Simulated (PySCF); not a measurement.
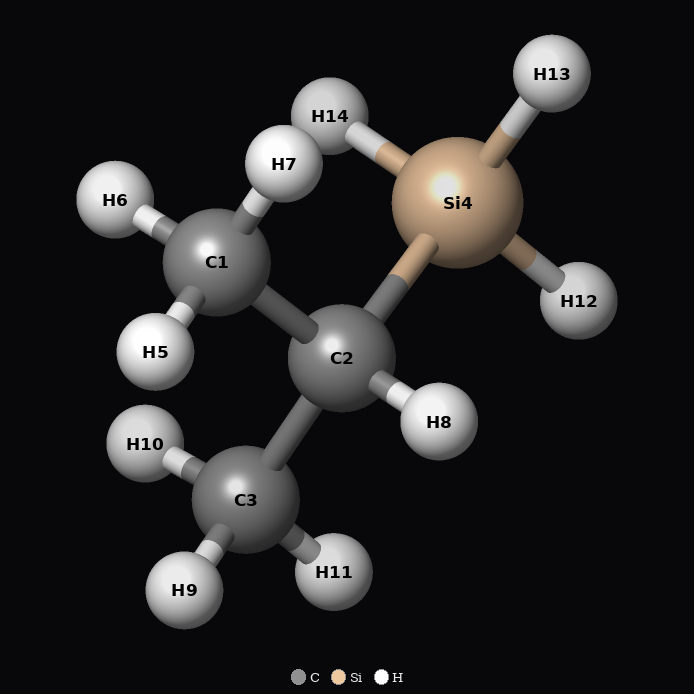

The geometry was computed by an optimisation with GFN2-xTB. No frequency run is at hand to confirm it as a minimum. Method: B3LYP/pcJ-1 indirect spin-spin coupling, non-relativistic, gas phase (PySCF 2.14.0). Isotopes: 13C, 1H, 29Si.

Give the spin–spin coupling constants of these pairs, with the number of bonds between them: C2/Si4, Si4/H12, Si4/H13, Si4/H14, Si4/H8, Si4/H11, Si4/H6, Si4/H5, Si4/H10, Si4/H9, Si4/H7.

```tsv
pair	bonds apart	J (Hz)
C2, Si4	1	−53.2
Si4, H12	1	−202.7
Si4, H13	1	−202.7
Si4, H14	1	−204.8
Si4, H8	2	3.3
Si4, H11	3	−3.2
Si4, H6	3	−4.2
Si4, H5	3	−18.3
Si4, H10	3	−4.2
Si4, H9	3	−18.3
Si4, H7	3	−3.2
```

The geometry is semi-empirical. Around Si such bond lengths and angles can be off by a tenth of an ångström or more and by several degrees, and values that hang on the shape move with them.

Cost: the B3LYP/pcJ-1 indirect spin-spin coupling run behind this (14 atoms in its input) took 29 s of wall time on one thread (processor not recorded).
